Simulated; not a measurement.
**Run report: GaSb, single-point calculation**

GaSb (Fm-3m, 2 atoms in the cell), computed with DFT, PBE, PAW with the program's default frozen-core files, scalar-relativistic, no spin polarisation.

It belongs to a series of runs on one base structure; here: volume scaled by 1, to set the pressure.

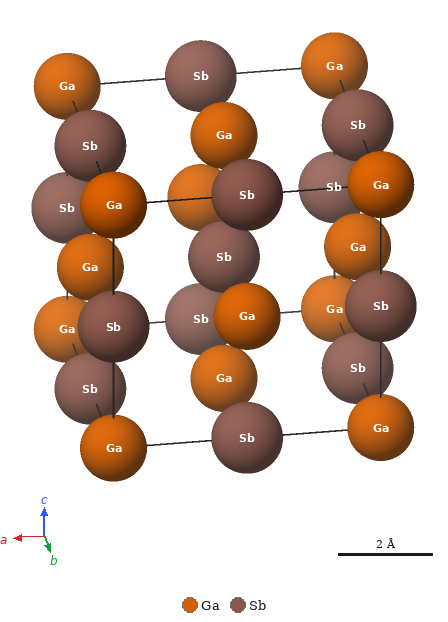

Fig. 1: The structure (spheres-only view of the cell 4 times as large as that of the calculation, set on its symmetry axes, seen at an oblique angle).

**Input file**
```yaml
crystal:
  lattice:
    - [0.0, 2.8985949246, 2.8985949246]
    - [2.8985949246, 0.0, 2.8985949246]
    - [2.8985949246, 2.8985949246, 0.0]
  atoms:
    - { symbol: Ga, position: [0.0, 0.0, 0.0] }
    - { symbol: Sb, position: [0.5, 0.5, 0.5] }
kpoints:
  mp_grid: { grid: [12, 12, 12] }
scf:
  occupations: { method: fermi_dirac, width: 0.05 }
hamiltonian:
  xc: pbe
  pseudopotentials: { kind: paw }
output:
  forces: true
  stress: true
  eigenvalues: true
  write_density: true
  write_potential: true
  elf: true
  volumetric_format: npy
```

Hardware: 1 thread of Arm Neoverse V1, 24 GiB of memory available, shared host.

Command:
```bash
dft run input.yaml --threads 1 --pin off --max-ram 3584MiB --backend cpu --events-out ev --progress --plain --runs-dir out
```

**Log**
```
Engine: dft, aarch64-unknown-linux-gnu
Pseudopotentials: kind: paw
Pseudopotential: Ga, paw, valence charge 13, recommended cutoff 420 eV (normal), Ga.paw
Pseudopotential: Sb, paw, valence charge 15, recommended cutoff 420 eV (normal), Sb.paw
Functional definition: PBE
  parameter kappa = 0.804
  parameter beta = 0.06672455060314922
  exchange = pbe_x(kappa = kappa, mu = beta*pi^2/3)
  correlation = pbe_c(beta = beta)
Crystal: 2 atoms, lattice volume = 48.707 Å³
Basis set: ecut = 420 eV, 941 PW (Γ), exchange–correlation on 60×60×60 points (8 copies of the dense FFT grid, shifted against one another)
Bands: 18, of which v1, the nominal top of the filled ones, is band 14 counted from 1 (13 counted from 0)
Symmetry: 48 space group operations
Space group: Fm-3m (ITA 225), of the structure as read, at distance tolerance 3.7e-5 Å
k-points: 72 of 1728
Non-local potential: Ga, projectors of the file, l = 0: 2, l = 1: 2, l = 2: 3, l = 3: 1
Non-local potential: Sb, projectors of the file, l = 0: 2, l = 1: 2, l = 2: 2, l = 3: 2
PAW form: soft (Blöchl's): semilocal exchange-correlation on the pseudo side does not see the compensation charge
PAW one-centre angular grid: Ga, 590 points (default); XC on 64 Gauss nodes
PAW one-centre angular grid: Sb, 590 points (default); XC on 64 Gauss nodes
Initial density: superposition of atomic densities (neutral atoms: chi_scale 0, normalization atom), corrected by the library's trained network
Initial wavefunctions: pseudopotential atomic-orbital guess
Functional: x = pbe(κ = 0.804, μ = 0.2195149727645171), c = pbe(β = 0.06672455060314922)
SCF iter   1: F=—  HF=-10267.423547 eV  |F-HF|=—  |Δ(HF+E_count)|=         —  Δρ=1.32e-3  dr2=1.07e-3  ethr=1.77e-3  ⟨swp⟩=5.9  Hψ=6345  notcnv=0
preconditioner: auto → Kerker (q_TF=auto, 2.488 Å⁻¹)  [metal: Δε(μ)=0.025 eV  Ē_g=14.538 eV  σ=0.050 eV  W_gap=0.12  n_scr=14 (ndim 8)  ℏωp=22.6 eV  f_vac=0.000  D(μ)=1.28/eV (n_scr^D=14)]
SCF iter   2: F=—  HF=-10267.422446 eV  |F-HF|=—  |Δ(HF+E_count)|=   1.10e-3  Δρ=9.90e-4  dr2=7.25e-4  ethr=3.83e-6  ⟨swp⟩=2.0  Hψ=2726  notcnv=0
SCF iter   3: F=—  HF=-10267.422430 eV  |F-HF|=—  |Δ(HF+E_count)|=   1.59e-5  Δρ=4.53e-4  dr2=1.01e-4  ethr=2.59e-6  ⟨swp⟩=2.2  Hψ=2282  notcnv=0
SCF iter   4: F=—  HF=-10267.422425 eV  |F-HF|=—  |Δ(HF+E_count)|=   4.85e-6  Δρ=2.64e-4  dr2=2.41e-5  ethr=3.62e-7  ⟨swp⟩=2.0  Hψ=1928  notcnv=0
SCF iter   5: F=—  HF=-10267.422423 eV  |F-HF|=—  |Δ(HF+E_count)|=   2.47e-6  Δρ=2.06e-4  dr2=1.12e-5  ethr=8.60e-8  ⟨swp⟩=2.6  Hψ=2406  notcnv=0
SCF iter   6: F=—  HF=-10267.422420 eV  |F-HF|=—  |Δ(HF+E_count)|=   2.86e-6  Δρ=3.86e-5  dr2=4.76e-7  ethr=4.01e-8  ⟨swp⟩=2.0  Hψ=2299  notcnv=0
SCF iter   7: F=-10267.422420 eV  HF=-10267.422420 eV  |F-HF|=2.20e-8  |Δ(HF+E_count)|=   3.62e-8  Δρ=1.16e-5  dr2=3.97e-8  ethr=3.57e-10  ⟨swp⟩=6.1  Hψ=8098  notcnv=0
SCF 1 converged in 7 iterations: F = -10267.422420 eV  dr2 = 3.97e-8
  greatest PAW one-centre occupation: 0.996 electrons in one spin orbital (limit 2), on the Sb atom at site 1 (counted from 0), in its partial waves of l = 2
SCF converged after 7 iterations
Free energy (F): -10267.422420 eV
Harris-Foulkes:  -10267.422420 eV  (|F-HF|=2.20e-8)
Internal energy: -10267.411899 eV  (E = F + TS)
E sigma→0 (E₀):  -10267.417160 eV
Entropy (-TS):   -0.010521 eV (-5.260 meV/atom)
Fermi energy:    9.672536 eV
--- Per-component energies (eV) ---
  E_band       = -203.804410
  E_kinetic    = 321.544871
  E_local      = -3412.444651  (includes V_loc(G=0)·N_el)
  E_nonlocal   = 785.464509
  E_hartree    = 1579.225732
  E_xc         = -207.351896
  E_vxc        = -153.896755  (∫ρ·V_xc dr)
  E_paw        = -6562.522933  (= ΣΔE_a)
  E_vpaw       = -902.934539  (= ΣTr[D̂ρ^β])
  E_aug_tail   = -0.000123  (compensation charges beyond the density's cutoff)
  E_ewald      = -2771.327410
  E_smearing   = -0.010521  (= −TS)
  E_closure    = -0.000000  (closes the sum)
  Σ components = -10267.422420   (vs F -10267.422420, Δ=0.00e0)
--- Forces (eV/Å), atoms counted from 1 ---
  atom   1  Ga    -0.00000000     0.00000000    -0.00000000
  atom   2  Sb     0.00000000    -0.00000000     0.00000000
  max |Σ_I F_I| component: 8.32e-29 eV/Å
--- Stress (GPa, compression-positive) ---
        0.047498      -0.000000      -0.000000
       -0.000000       0.047498      -0.000000
        0.000000      -0.000000       0.047498
  P = ⅓ Tr σ = 0.0475 GPa (0.475 kbar)
--- Band table (eV; the first three rows and the last of 72) ---
  k-point 0: bands = ["-19.1736", "-19.1736", "-19.1638", "-19.1638", "-19.1638", "-5.1471", "-5.1471", "-5.1299", "-5.1299", "-5.1299", "-2.1015", "9.3854", "9.8064", "9.8064", "9.8064", "15.8077", "15.8077", "15.8077"]
  k-point 1: bands = ["-19.1735", "-19.1735", "-19.1637", "-19.1634", "-19.1634", "-5.1484", "-5.1484", "-5.1300", "-5.1292", "-5.1292", "-2.0149", "8.1954", "9.8028", "9.8028", "10.7655", "15.2918", "15.2918", "15.4288"]
  k-point 2: bands = ["-19.1735", "-19.1735", "-19.1633", "-19.1623", "-19.1623", "-5.1521", "-5.1521", "-5.1304", "-5.1270", "-5.1270", "-1.7569", "6.7384", "9.8054", "9.8054", "11.5113", "14.3444", "14.3444", "14.7390"]
  k-point 71: bands = ["-19.1766", "-19.1707", "-19.1602", "-19.1602", "-19.1531", "-5.2038", "-5.1553", "-5.1255", "-5.1255", "-5.1077", "1.1366", "3.8934", "5.6849", "5.6849", "11.7410", "12.9349", "16.4195", "16.4195"]
```

**File v_z.tsv**
```
# z_ang	v_es[eV]	v_tot[eV]
# format = dft-planar-average/11
# xc	pbe
# density_cutoff_ev	1680
# datasets	Ga=:simpson_from_first_knot:soft	Sb=:simpson_from_first_knot:soft
# lattice	0.000000000	2.898594925	2.898594925
# lattice	2.898594925	0.000000000	2.898594925
# lattice	2.898594925	2.898594925	0.000000000
# sites	2
# site	31	0.000000000	0.000000000	0.000000000
# site	51	2.898594925	2.898594925	2.898594925
0.000000	6.453495e0	-3.345305e0
0.136641	6.481168e0	-3.305857e0
0.273282	6.561616e0	-3.186491e0
0.409923	6.683740e0	-2.995818e0
0.546564	6.826082e0	-2.760931e0
0.683205	6.936274e0	-2.558567e0
0.819846	6.947627e0	-2.500827e0
0.956488	6.824079e0	-2.651935e0
1.093129	6.550699e0	-3.025831e0
1.229770	6.129330e0	-3.620750e0
1.366411	5.636529e0	-4.350763e0
1.503052	5.185095e0	-5.062878e0
1.639693	4.822576e0	-5.662331e0
1.776334	4.561730e0	-6.105839e0
1.912975	4.405724e0	-6.375137e0
2.049616	4.353981e0	-6.465029e0
2.186257	4.405724e0	-6.375137e0
2.322898	4.561730e0	-6.105839e0
2.459539	4.822576e0	-5.662331e0
2.596180	5.185095e0	-5.062878e0
2.732822	5.636529e0	-4.350763e0
2.869463	6.129330e0	-3.620750e0
3.006104	6.550699e0	-3.025831e0
3.142745	6.824079e0	-2.651935e0
3.279386	6.947627e0	-2.500827e0
3.416027	6.936274e0	-2.558567e0
3.552668	6.826082e0	-2.760931e0
3.689309	6.683740e0	-2.995818e0
3.825950	6.561616e0	-3.186491e0
3.962591	6.481168e0	-3.305857e0
```

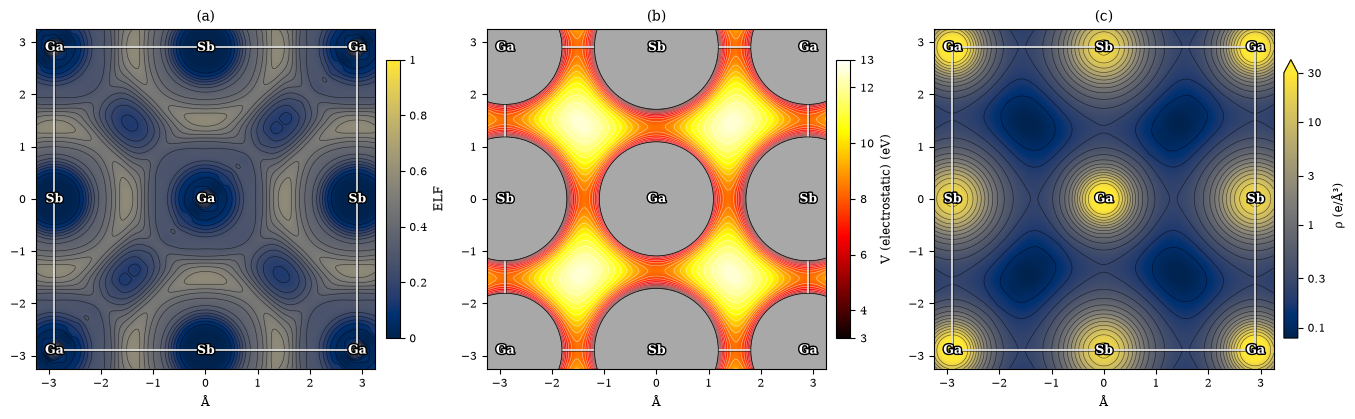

Fig. 2: (a) electron localisation function; (b) electrostatic potential energy of an electron; (c) valence pseudo-density on the (001) plane of the conventional cell. Grey discs, where drawn, cover atomic cores. Atoms in the plane: Ga and Sb. Ga–Sb (2.90 Å): ρ is about 0.27 e/Å³ halfway; the ELF is about 0.55 at the midpoint, which marks metallic bonding. Away from the nuclei the density in this plane falls to 0.08 e/Å³ at its lowest. The strong features right at Ga lie inside the PAW spheres (semicore, d or f shells) and say nothing about bonding. Outside the cores the potential energy rises away from the atoms and is highest about 2.0 Å from the nearest atoms; outside the discs it spans about 9 eV, and its zero is arbitrary. Core electrons are frozen (PAW), so the fields are smoothed inside the atomic spheres.

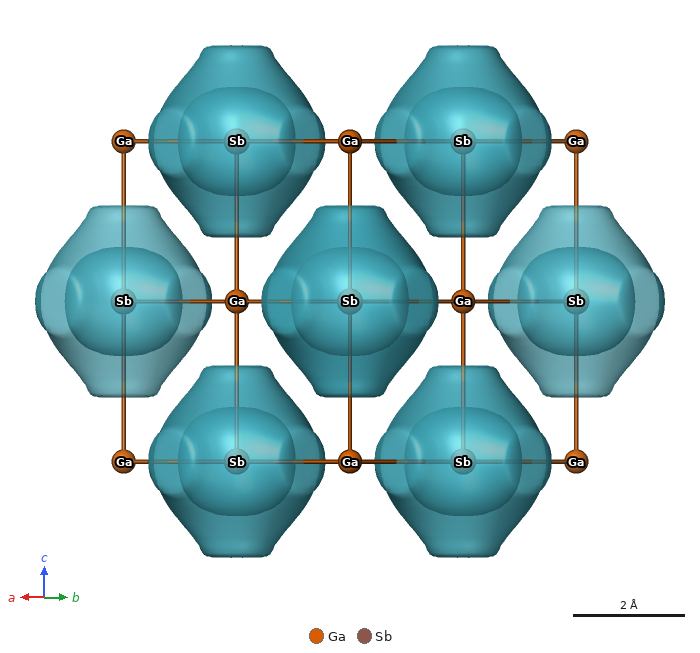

Fig. 3: Isosurface of the ELF at 0.4 (cyan), seen along [110]. Only the valence region is drawn (cores and ρ < 0.01 e/Å³ removed). Sticks mark near contacts. The outline is the cell set on symmetry axes. Values along the shortest contacts: Ga–Sb (2.90 Å): the ELF is about 0.55 at the midpoint, which marks metallic bonding.

**Key numbers**

```csv
quantity,value
outcome,converged
space group (tolerance 0.01 Å),Fm-3m (225)
electrons treated,28
free energy,−10267.4224 eV
Fermi energy,9.673 eV
pressure,0.05 GPa
largest force (length of the vector),under 0.001 eV/Å
wall time,5.7 s
peak memory,0.36 GiB
```
